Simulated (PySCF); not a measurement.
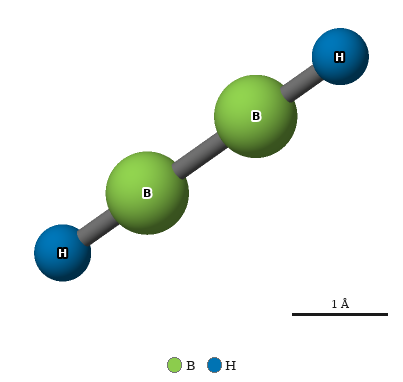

Figure 1. The input geometry (ball-and-stick view, seen at an oblique angle). Bond lengths as drawn: B–B 1.51 Å and B–H 1.18 Å.

## Run report: B$_{2}$H$_{2}$, single-point calculation

B$_{2}$H$_{2}$, multiplicity 3, computed with UHF-based HF, B def2-TZVP, H def2-TZVP; non-relativistic Hamiltonian; density fitting (PySCF 2.14.0).

The geometry comes from this level: PBE0.

The input:
```python
from pyscf import gto, scf, dft
mol = gto.M(atom='''
B     -0.000000     0.000000     0.754802
B      0.000000     0.000000    -0.754802
H     -0.000000     0.000000     1.932191
H      0.000000     0.000000    -1.932191''',
    basis={'B': 'def2-TZVP', 'H': 'def2-TZVP'},
    charge=0, spin=2)
mf = scf.UHF(mol)
aux = {'B': 'def2-universal-JKFIT', 'H': 'def2-universal-JKFIT'}
mf = mf.density_fit(auxbasis=aux)
mf.conv_tol = 1e-09
mf.diis_space = 10
mf.max_cycle = 60
mf.verbose = 4
mf.kernel()
```

The script is an equivalent of the set-up of the self-consistent field. The run itself was carried out by a driver, which started from the orbitals of the step before it where there was one and computed the further properties.

Machine: 4 threads of Intel Xeon @ 2.90GHz (Ice Lake), 192 GiB of memory available, shared host.

Launched with:
```bash
OMP_NUM_THREADS=4 python axn.py task.json out
```

Output:
```
init E= -50.4324598446359
  alpha nocc = 7  HOMO = -0.329749910246887  LUMO = 0.12324686027898
  beta  nocc = 5  HOMO = -0.50810409411026  LUMO = 0.0426420740785422
  HOMO = -0.329749910247  LUMO = 0.0426420740785  gap/eV = 10.13330
cycle= 1 E= -50.4391124344174  delta_E= -0.00665  |g|= 0.0226  |ddm|= 0.229
  alpha nocc = 7  HOMO = -0.336677157757353  LUMO = 0.122501697567858
  beta  nocc = 5  HOMO = -0.520745812902645  LUMO = 0.038364688131701
  HOMO = -0.336677157757  LUMO = 0.0383646881317  gap/eV = 10.20541
cycle= 2 E= -50.4395487716483  delta_E= -0.000436  |g|= 0.00716  |ddm|= 0.0314
  alpha nocc = 7  HOMO = -0.33571436822675  LUMO = 0.122485303209847
  beta  nocc = 5  HOMO = -0.522208252507975  LUMO = 0.0396627714202489
  HOMO = -0.335714368227  LUMO = 0.0396627714202  gap/eV = 10.21453
cycle= 3 E= -50.4396195857602  delta_E= -7.08e-05  |g|= 0.00188  |ddm|= 0.0134
  alpha nocc = 7  HOMO = -0.336170826400188  LUMO = 0.122425160121112
  beta  nocc = 5  HOMO = -0.52369667367641  LUMO = 0.039413879706561
  HOMO = -0.3361708264  LUMO = 0.0394138797066  gap/eV = 10.22018
cycle= 4 E= -50.4396251808091  delta_E= -5.6e-06  |g|= 0.000476  |ddm|= 0.00371
  alpha nocc = 7  HOMO = -0.336036119081274  LUMO = 0.122433464276339
  beta  nocc = 5  HOMO = -0.523759755160521  LUMO = 0.0395489948403918
  HOMO = -0.336036119081  LUMO = 0.0395489948404  gap/eV = 10.22019
cycle= 5 E= -50.4396255388192  delta_E= -3.58e-07  |g|= 0.000111  |ddm|= 0.000835
  alpha nocc = 7  HOMO = -0.336071433142856  LUMO = 0.122432024271683
  beta  nocc = 5  HOMO = -0.523843440838734  LUMO = 0.0395264291107285
  HOMO = -0.336071433143  LUMO = 0.0395264291107  gap/eV = 10.22054
cycle= 6 E= -50.4396255581477  delta_E= -1.93e-08  |g|= 2.43e-05  |ddm|= 0.000266
  alpha nocc = 7  HOMO = -0.336068484809911  LUMO = 0.122432762698697
  beta  nocc = 5  HOMO = -0.523838869697608  LUMO = 0.0395311112123029
  HOMO = -0.33606848481  LUMO = 0.0395311112123  gap/eV = 10.22059
cycle= 7 E= -50.4396255592792  delta_E= -1.13e-09  |g|= 9.56e-06  |ddm|= 5.4e-05
  alpha nocc = 7  HOMO = -0.336069170064434  LUMO = 0.122432786993169
  beta  nocc = 5  HOMO = -0.523838097108166  LUMO = 0.0395310496386028
  HOMO = -0.336069170064  LUMO = 0.0395310496386  gap/eV = 10.22060
```

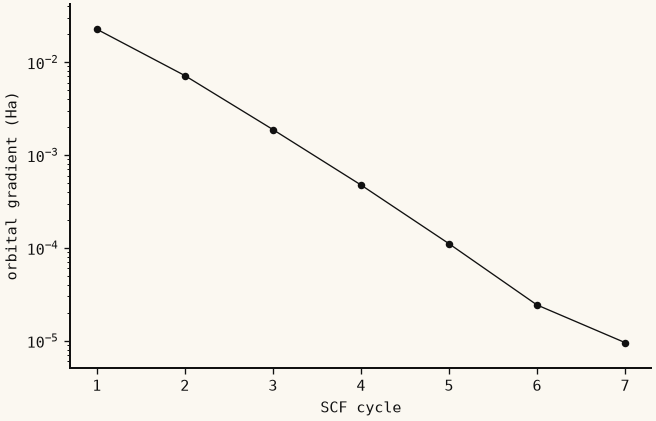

Figure 2. Convergence of the self-consistent field: orbital gradient against the SCF cycle. The residual falls at every step.

```
Extra cycle  E= -50.439625559414  delta_E= -1.35e-10  |g|= 6.07e-06  |ddm|= 1.3e-05
converged SCF energy = -50.439625559414  <S^2> = 2.0126954  2S+1 = 3.0084517
```

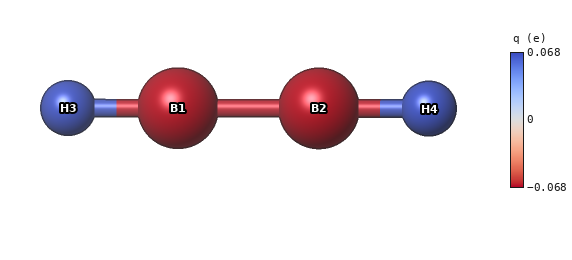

Figure 3. Mulliken charges, as the colour of each atom (ball-and-stick view, seen on its broad side; atoms are numbered from 1 in the order of the input; Mulliken charges depend strongly on the basis). By element: B −0.06 and H +0.06 e.

Results in brief:

| quantity | value |
| --- | --- |
| outcome | converged |
| total energy | −50.439626 hartree |
| ⟨S²⟩ | 2.013 |
| dipole moment | 0.00 D |
| peak memory | 0.52 GiB |

Time and hardware: the PySCF run behind this (4 atoms in its input) took 0.3 s of wall time on 4 threads of Intel Xeon Platinum 8375C (Ice Lake). The machine was shared with other jobs.
